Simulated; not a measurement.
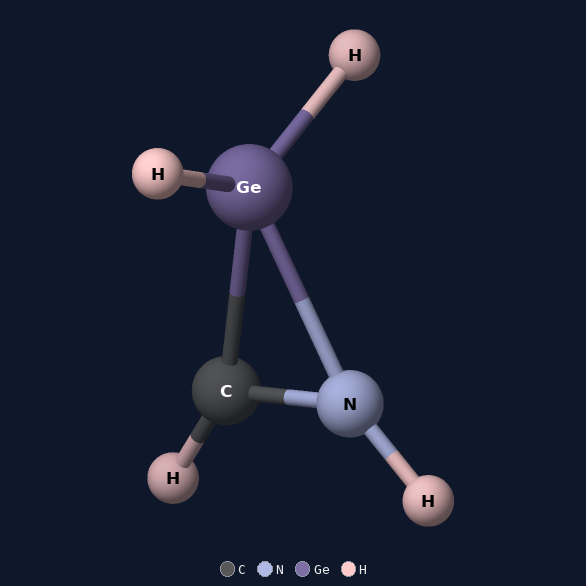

State: charge +1, singlet. The computed structure is the end point of a PBE0-D4/def2-TZVP optimisation. No frequency run is at hand to confirm it as a minimum. Properties computed with RKS PBE0-D4/def2-TZVP.

Computed properties:

The species is CH4GeN(+) (`[CH+]1[NH][GeH2]1`).
- dispersion correction: −7.3 kJ/mol

Timing: the PBE0-D4/def2-TZVP relaxation behind this (7 atoms in its input) took 17 s of wall time on 2 threads of Arm Neoverse V2. The host was shared, and the program was a development build.
